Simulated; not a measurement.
# 1T-ZrS₂ 3 layers: how its atoms lie

1T-ZrS₂ 3 layers; a = 3.639 Å in the plane. Cell and atoms were relaxed with PBE with D3(BJ) dispersion.

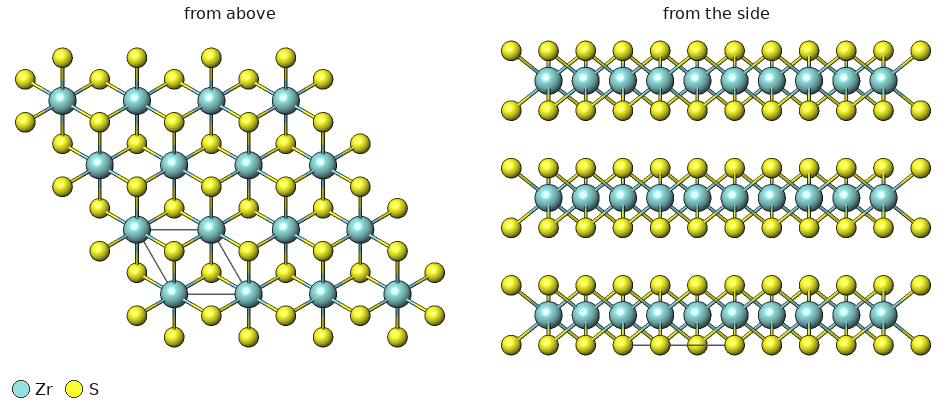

Three layers lie on one another. The gap between them, from the highest nuclei of one to the lowest of the next, measures 2.81 Å, and no bonds cross it. The closest atoms on its two sides are 3.51 Å apart. Each Zr has six S neighbours, 2.56 Å away, at the corners of a regular octahedron. Seen from above, the upper and lower neighbours of Zr show at different places, turned by about 60°, which tells the octahedron from a prism.

Run time: 76 s on 4 threads of Intel Xeon Platinum 8488C (Sapphire Rapids), shared host (cell relaxation, PBE-D3(BJ), ZrS2, 9 atoms, k-mesh 12×12×1, cutoff 420 eV).
